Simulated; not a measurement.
# SiGe₃: zone-centre modes as displacements

SiGe₃, orthorhombic, space group Pmma (No. 51). Drawn are three of the zone-centre modes. The arrows give direction and relative size of each atom's displacement. Modes computed with LDA by linear response, at the computed lattice constants.

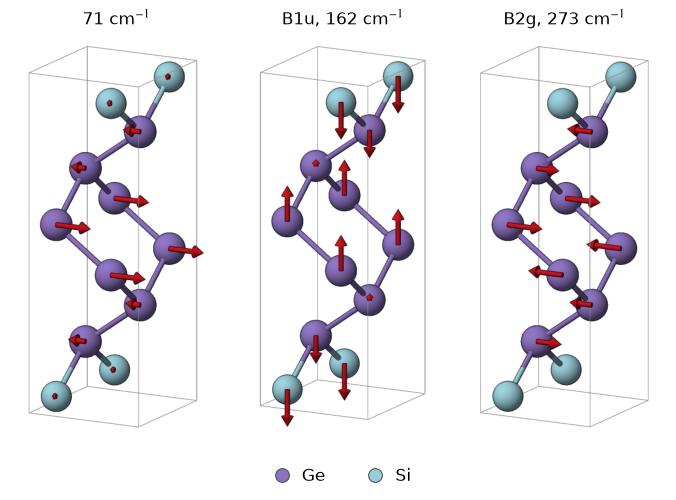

- The mode at 71 cm⁻¹: Ge has 100 % of the kinetic energy.
- The B1u mode at 162 cm⁻¹: Ge has 80 % of the kinetic energy.
- The B2g mode at 273 cm⁻¹: Ge has 100 % of the kinetic energy.

This is a hypothetical crystal: its structure was drawn up for calculations, not measured.

The run (DFPT phonons, LDA, SiGe3, 8 atoms, k-mesh 8×8×4, cutoff 420 eV) took 2.6 min on 8 threads of Arm Neoverse V1, shared host.
